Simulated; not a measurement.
## Energy of Nb$_{2}$N along a strain of the cell

System: Nb$_{2}$N (slab, 3 atoms in the cell).
Method: DFT PBE+D3(BJ), scalar-relativistic, plane waves, PAW, PAW set soft_1, no spin polarisation.

The 6 runs differ only in the geometry, by a strain of the cell at fixed fractional positions. Against run 4, the strain is εxx = η and εyy = η.

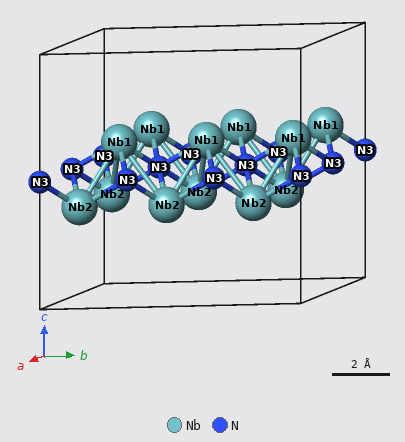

Figure 1. The structure of run 4 (ball-and-stick view of the 2 × 3 repeat of the cell, with the vacuum cut short, seen slightly off an axis; atoms are numbered from 1 in the order of the input).

### Input of run 4
```yaml
crystal:
  lattice:
    - [3.115, 0.0, 0.0]
    - [-1.5575, 2.6976691328, 0.0]
    - [0.0, 0.0, 30.0]
  atoms:
    - { symbol: Nb, position: [0.3333333333, 0.6666666667, 0.5357833333] }
    - { symbol: Nb, position: [0.6666666667, 0.3333333333, 0.4642166667] }
    - { symbol: "N", position: [0.0, 0.0, 0.5] }
  periodic: [true, true, false]
basis:
  ecutwfc: 420
kpoints:
  mp_grid: { grid: [15, 15, 1] }
hamiltonian:
  xc: pbe
  pseudopotentials: { kind: paw, paw: { folder: soft_1 } }
  dispersion: d3bj
scf:
  occupations: { method: gaussian, width: 0.1 }
output:
  forces: true
  stress: true
  eigenvalues: true
```

Command:
```bash
dft run input.yaml --threads 1 --pin off --max-ram 3072MiB --backend cpu --events-out ev --progress --plain --runs-dir out
```

Lattice vectors (Å) and fractional positions of run 4:
```
   3.115000    0.000000    0.000000
  -1.557500    2.697669    0.000000
   0.000000    0.000000   30.000000
Nb  0.333333  0.666667  0.535783
Nb  0.666667  0.333333  0.464217
N   0.000000  0.000000  0.500000
```

Run 5 differs from it as follows:
```diff
-    - [3.115, 0.0, 0.0]
-    - [-1.5575, 2.6976691328, 0.0]
+    - [3.177, 0.0, 0.0]
+    - [-1.5885, 2.7513627078, 0.0]
```

### Results, with one run withheld

```csv
run,strain parameter η (%),"free energy per atom, from the lowest run given (meV)"
1,−6.0032,340.79
2,−4.0128,164.56
3,−1.9904,53.11
4,0.0000,0.00
5,1.9904,?
6,6.0032,91.96
```

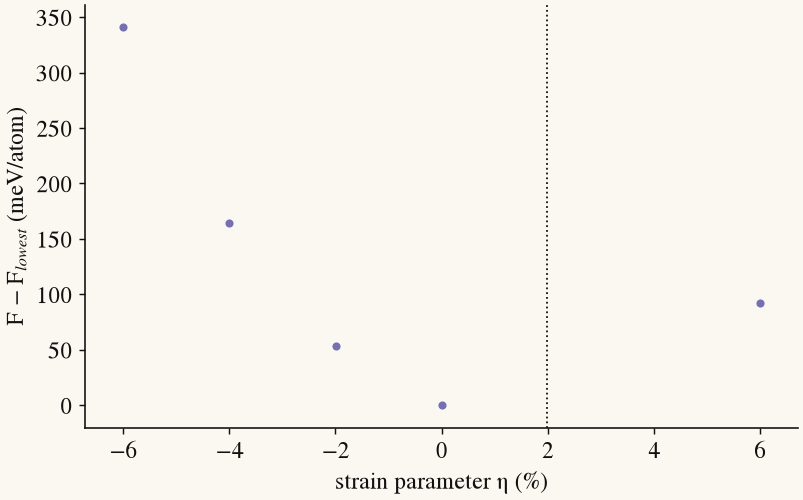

Figure 2. Free energy per atom of the runs given; the dotted line marks run 5.

What should run 5 give?

A cubic polynomial in the coordinate, fitted to the 5 runs given, misses them by at most 0.14 meV per atom. With x = η + 1.2006, it reads F = 25.709 − 29.113 x + 6.6855 x² − 0.18985 x³ (meV per atom). At run 5 it gives −5.28 meV per atom, and the run itself gives −5.76. The fit has its minimum at η = 1.2279 %.

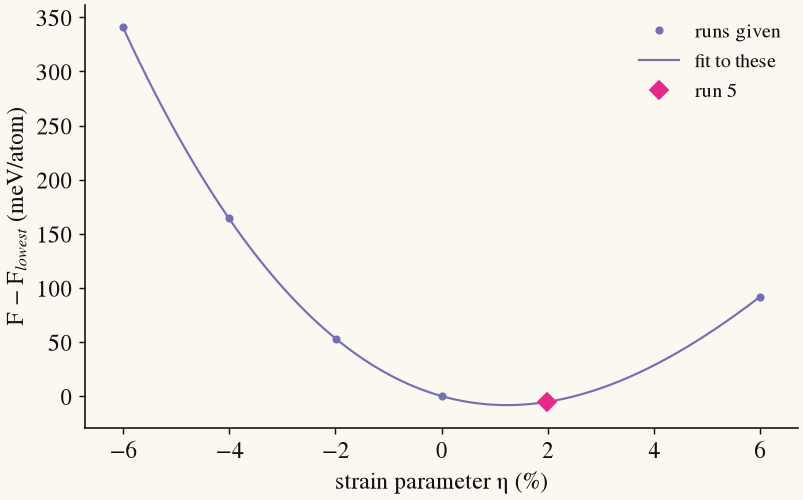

Figure 3. The fit and the withheld run.

### Output, shortened to warnings, some set-up lines, iterations and results (run 5)
```
Basis set: ecut = 420 eV, 5129 PW (Γ), exchange–correlation on 48×48×432 points (8 copies of the dense FFT grid, shifted against one another)
Symmetry: 12 space group operations
k-points: 27 of 225
Initial density: superposition of atomic densities (neutral atoms: chi_scale 0, normalization atom)
[...]
SCF iter   1: F=—  HF=-9493.848296 eV  |F-HF|=—  |Δ(HF+E_count)|=         —  Δρ=6.60e-2  dr2=2.04e1  ethr=3.10e-3  ⟨swp⟩=11.5  Hψ=4254  notcnv=0
SCF iter   2: F=—  HF=-9489.497392 eV  |F-HF|=—  |Δ(HF+E_count)|=    4.35e0  Δρ=3.39e-2  dr2=2.76e0  ethr=3.10e-3  ⟨swp⟩=5.5  Hψ=1968  notcnv=0  defer=5
SCF iter   3: F=—  HF=-9489.247062 eV  |F-HF|=—  |Δ(HF+E_count)|=   2.50e-1  Δρ=6.14e-3  dr2=1.31e-1  ethr=3.10e-3  ⟨swp⟩=4.4  Hψ=1595  notcnv=0  defer=5
SCF iter   4: F=—  HF=-9489.228577 eV  |F-HF|=—  |Δ(HF+E_count)|=   1.85e-2  Δρ=2.34e-3  dr2=1.61e-2  ethr=4.22e-4  ⟨swp⟩=3.9  Hψ=1617  notcnv=0  defer=8
SCF iter   5: F=—  HF=-9489.226435 eV  |F-HF|=—  |Δ(HF+E_count)|=   2.14e-3  Δρ=5.08e-4  dr2=7.64e-4  ethr=5.18e-5  ⟨swp⟩=3.3  Hψ=1206  notcnv=0  defer=8
SCF iter   6: F=—  HF=-9489.226611 eV  |F-HF|=—  |Δ(HF+E_count)|=   1.76e-4  Δρ=1.58e-4  dr2=6.03e-5  ethr=2.46e-6  ⟨swp⟩=3.6  Hψ=1189  notcnv=0  defer=8
SCF iter   7: F=—  HF=-9489.226675 eV  |F-HF|=—  |Δ(HF+E_count)|=   6.45e-5  Δρ=3.10e-5  dr2=4.40e-6  ethr=1.95e-7  ⟨swp⟩=3.6  Hψ=1060  notcnv=0  defer=8
SCF iter   8: F=—  HF=-9489.226679 eV  |F-HF|=—  |Δ(HF+E_count)|=   3.88e-6  Δρ=6.33e-6  dr2=2.13e-7  ethr=1.42e-8  ⟨swp⟩=3.6  Hψ=1151  notcnv=0  defer=8
SCF iter   9: F=-9489.226679 eV  HF=-9489.226679 eV  |F-HF|=4.22e-8  |Δ(HF+E_count)|=   2.01e-7  Δρ=2.00e-6  dr2=1.27e-8  ethr=3.23e-10  ⟨swp⟩=15.9  Hψ=4129  notcnv=0
SCF 1 converged in 9 iterations: F = -9489.226679 eV  dr2 = 1.27e-8
SCF converged after 9 iterations
Free energy (F): -9489.226679 eV
Harris-Foulkes:  -9489.226679 eV  (|F-HF|=4.22e-8)
Internal energy: -9489.215528 eV  (E = F + TS)
E sigma→0 (E₀):  -9489.221104 eV
Entropy (-TS):   -0.011151 eV (-3.717 meV/atom)
Fermi energy:    -4.601570 eV
--- Per-component energies (eV) ---
  E_band       = -823.383105
  E_kinetic    = 874.056992
  E_local      = -63592.949363  (includes V_loc(G=0)·N_el)
  E_nonlocal   = 224.275423
  E_hartree    = 31200.370160
  E_xc         = -389.382967
  E_vxc        = -474.692534  (∫ρ·V_xc dr)
  E_paw        = -6291.985086  (= ΣΔE_a)
  E_vpaw       = -254.798407  (= ΣTr[D̂ρ^β])
  E_aug_tail   = 0.000950  (compensation charges beyond the density's cutoff)
  E_ewald      = 28487.328024
  E_disp       = -0.929662  (pairwise vdW)
  E_smearing   = -0.011151  (= −TS)
  E_closure    = 0.000000  (closes the sum)
  Σ components = -9489.226679   (vs F -9489.226679, Δ=0.00e0)
--- Forces (eV/Å), atoms counted from 1 ---
  atom   1  Nb     0.00000000    -0.00000000     0.71807372
  atom   2  Nb     0.00000000     0.00000000    -0.71807372
  atom   3  N     -0.00000000     0.00000000     0.00000000
  max |Σ_I F_I| component: 3.70e-17 eV/Å
--- 2D stress c σ (N/m, compression-positive) ---
       -2.130956       0.000000       0.000000
        0.000000      -2.130956       0.000000
        0.000000       0.000000       0.000000
  P = ½ c Tr σ = -2.1310 N/m
```

Notes: The cell holds an odd number of electrons but the run has no spin polarisation, so it comes out as a metal.

Timing: 6 timed runs behind this (PBE+D3(BJ) single point; inputs of 3 atoms) needed 7 to 7.8 s of wall time each (median 7.3 s), on one thread of Arm Neoverse V2. The hosts were shared, so the times are rough. The program was a development build.
